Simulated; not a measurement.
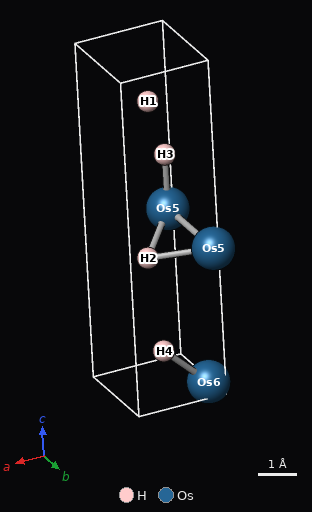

A crystal of H2Os (a generated structure, set up in P1) (coarse preliminary run), before the relaxation. Style: ball-and-stick. Shown: the cell of the calculation, from a free direction.

These are results of DFT PBE, scalar-relativistic, plane waves, PAW, not measurements.

Input file:
```yaml
crystal:
  lattice:
    - [2.5840269312, 0.0, 0.0]
    - [-0.0251129472, 2.6203159247, 0.0]
    - [-0.3195558887, -1.0588448015, 9.361883351]
  atoms:
    - { symbol: H, position: [0.5963392076, 0.7795761881, 0.8912318301] }
    - { symbol: H, position: [0.533866745, 0.4553872865, 0.3783760311] }
    - { symbol: H, position: [0.08192875, 0.0499760281, 0.6098570877] }
    - { symbol: H, position: [0.6281419816, 0.8946608138, 0.1587553606] }
    - { symbol: Os, position: [0.0490256785, 0.9869361936, 0.4379652896] }
    - { symbol: Os, position: [0.1106976372, 0.8334634901, 0.0238144011] }
basis:
  ecutwfc: 420
kpoints:
  mp_grid: { grid: [6, 6, 2] }
hamiltonian:
  xc: pbe
scf:
  occupations: { method: gaussian, width: 0.1 }
  lower_state_search: "off"
output:
  forces: true
  stress: true
  eigenvalues: true
relax:
  adjacent_minimum: "off"
  f_tol: 0.04
  max_steps: 70
  cell: { stress_tol: 0.4 }
```

Run as
```bash
dft run input.yaml --threads 1 --pin off --max-ram 2560MiB --backend cpu --events-out ev --progress --plain --runs-dir out
```

Question: Predict the outcome.

Answer: H4 moves most relative to the cell: 0.040 Å roughly along −b. By element the largest moves are H 0.040 Å, Os 0.023 Å. The drawn cell changes at constant volume: a 2.584 → 2.571 Å (−0.5 %), b 2.620 → 2.643 Å (+0.9 %), c 9.427 → 9.401 Å (−0.3 %), γ 90.5° → 91.9°. Among the contacts that change: H2–Os5 1.941 → 1.899 Å, Os5–Os5 2.620 → 2.643 Å, H2–Os5 (another image) 1.932 → 1.951 Å, H3–Os5 1.610 → 1.591 Å. The space group stays P1 (No. 1). After 3 accepted moves (5 points after the start) the energy has fallen by 2.8 meV per atom. The largest force component goes from 0.33 to 0.012 eV/Å. The pressure goes from −0.31 to 0.03 GPa. The line search rejected the trial step at point 3 of the run, counted from 0. At 1 point the geometry stayed and the basis and grid were re-selected for the new cell (energy shift of less than 0.05 meV per atom at most each time). Cost: 31 s on 1 thread of Arm Neoverse V2, on a shared host, peak memory 0.36 GiB.

Final geometry:

```xyz
6
Lattice="2.5708 -0.0304 -0.0018 -0.0558 2.6422 0.0028 -0.3120 -1.0539 9.3370" Properties=species:S:1:pos:R:3 pbc="T T T"
H     1.2004    1.0868    8.3208
H     1.2522    0.8201    3.5362
H     0.0001   -0.4837    5.6767
H     1.5158    2.1377    1.4911
Os   -0.0557    2.1579    4.0885
Os    0.2257    2.1544    0.2368
```

After the run, drawn alike:

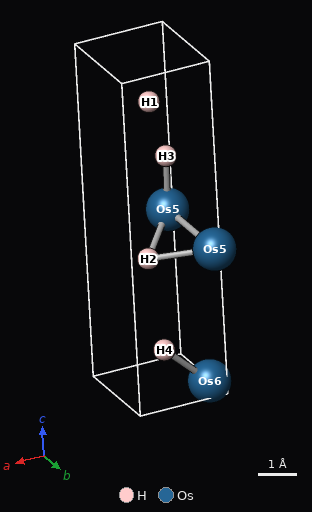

Limits of the set-up: the k-point mesh may be coarse for a cell with partly filled bands.
